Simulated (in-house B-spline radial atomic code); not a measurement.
Ac²⁹⁺ (Z = 89), configuration [Kr] 4d10 4f14. All runs are linear response, scalar-relativistic (spin-free X2C), without spin-orbit coupling, computed with an in-house B-spline radial code. Wanted, and plotted below: the lowest ¹P (full response) and ³P (Tamm-Dancoff) excitations, 4f→5d, by BHandHLYP, LDA (VWN5), OLYP, PBE, TDHF and wB97X.

The ¹P energy runs from 342.9 eV (PBE) to 357.0 eV (TDHF), the ³P energy from 336.3 eV (PBE) to 349.5 eV (TDHF). The gap between the two (full singlet less Tamm-Dancoff triplet) is smallest for wB97X (6.41 eV) and largest for BHandHLYP (7.72 eV). Spin-orbit splitting, absent here, is large and would split and mix these terms.

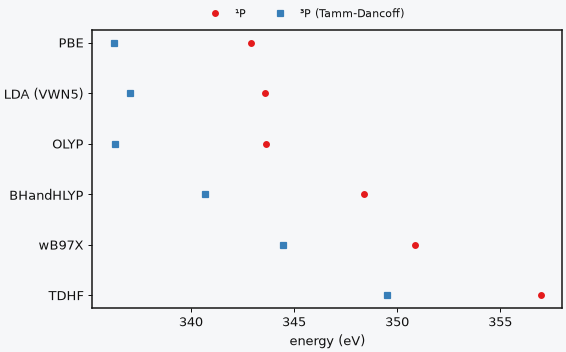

Time and hardware: 6 timed runs behind this needed 4.4 to 7.3 s of wall time each (median 5.3 s), on one thread of Arm Neoverse N1. The hosts were shared with other jobs.
